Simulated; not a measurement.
# The band structure of alpha-Al₂Se₃ ferroelectric layer bilayer

Alpha-Al₂Se₃ ferroelectric layer bilayer; a = 3.740 Å in the plane. The plot shows bands computed with PBE (a plane-wave cutoff of 420 eV and 12 × 12 × 1 k-points). Zero is the top of the valence band.

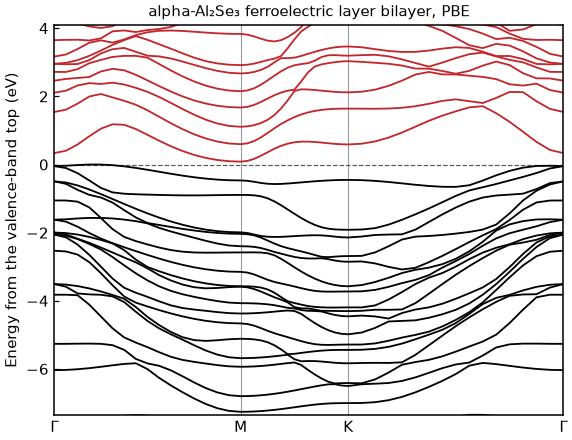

**Where on the path does the valence band peak?** Between Γ and M (about 19 % of the way from Γ).

**Where is the bottom of the conduction band?** At M.

**Is the gap on this path direct, and how large is it?** Indirect, 0.08 eV; the smallest vertical gap is 0.38 eV.

The run leaves out spin–orbit coupling, which splits some of these bands by up to a few tenths of an eV.

Run time: 72 s on 4 threads of AMD EPYC (Zen 3), shared host (SCF, bands and DOS, PBE-D3(BJ), Al2Se3, 10 atoms, k-mesh 12×12×1, cutoff 420 eV).
